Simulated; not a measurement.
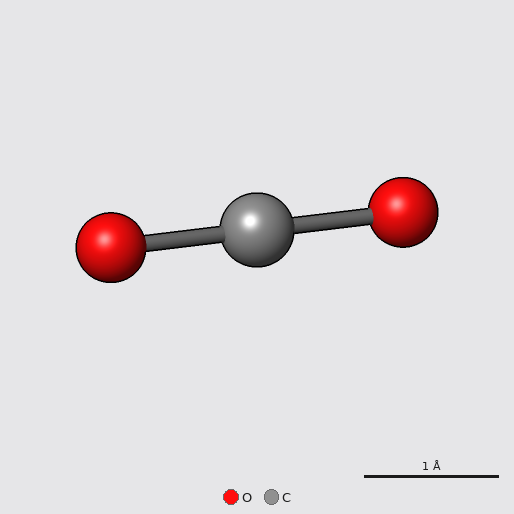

Starting geometry of the run.

Input file:

```yaml
crystal:
  periodic: [false, false, false]
  atoms:
    - {symbol: O, position_ang: [0.371625, -1.091896, 0.088229]}
    - {symbol: C, position_ang: [0.000121, 0.000047, 0.000071]}
    - {symbol: O, position_ang: [-0.371746, 1.091849, -0.088290]}
basis:
  gaussian: {orbitals: "6-31G*"}
hamiltonian: {xc: {name: revPBE}}
md: {timestep: 1 fs, n_steps: 50, ensemble: nvt_nose_hoover, temperature: 300, initial_velocities: maxwell_boltzmann, seed: 182}
```

Command:

```sh
dft run in.yaml --threads 2 --pin off --events-out ev --progress --plain --max-ram 32768MiB --backend cpu
```

What the program printed (its end):

```
mean field -5130.34969786 eV, -188.5368739203 hartree, gradient 6.8e-6 eV, S^2 0.000000; 0 other end points of the search recorded, 0 dependent functions left out
the calculation of the forces begins
reference -5130.34971042 eV, -188.5368743818 hartree; 11, 11 occupied and 34, 34 virtual orbitals, 429 factors
md step    49: t =    49.00 fs  T =   357.6 K  F+E_penalty+E_count = -5130.34969786 eV  E_kin = 0.046226 eV  conserved = -5130.29742432 eV  (25 SCF iters)
these checks for a lower state are left out or cut short: starts, cluster_reference, orbital_swaps, neighbouring_geometries, increment
429 factors; their error is unknown
mean field -5130.33855894 eV, -188.5364645728 hartree, gradient 6.4e-6 eV, S^2 0.000000; 0 other end points of the search recorded, 0 dependent functions left out
the calculation of the forces begins
reference -5130.33857151 eV, -188.5364650345 hartree; 11, 11 occupied and 34, 34 virtual orbitals, 429 factors
429 factors; their error is unknown
mean field -5130.33855894 eV, -188.5364645728 hartree, gradient 4.8e-5 eV, S^2 0.000000; 1 other end points of the search recorded, 0 dependent functions left out
the calculation of the forces begins
reference -5130.33857150 eV, -188.5364650344 hartree; 11, 11 occupied and 34, 34 virtual orbitals, 429 factors
md step    50: t =    50.00 fs  T =   271.9 K  F+E_penalty+E_count = -5130.33855894 eV  E_kin = 0.035145 eV  conserved = -5130.29717610 eV  (26 SCF iters)
Total energy: -5130.33857150 eV, -188.5364650344 hartree
Atom 0 at     0.368593    -1.092952     0.086545 Å, force     1.066788    -2.989215     0.267307 eV/Å
Atom 1 at     0.008646     0.000807     0.004591 Å, force    -0.319370     0.626599    -0.105981 eV/Å
Atom 2 at    -0.375114     1.092334    -0.090000 Å, force    -0.747418     2.362616    -0.161326 eV/Å
Dipole moment:     0.007114    -0.004411     0.003284 e Å
```

Self-consistency was reached.

Timing: a run of the calculation behind this (3 atoms in its input) needed 17 s (wall time) on 2 threads of AMD EPYC 7R13. The host was shared, so the time is rough. The program was a development build.
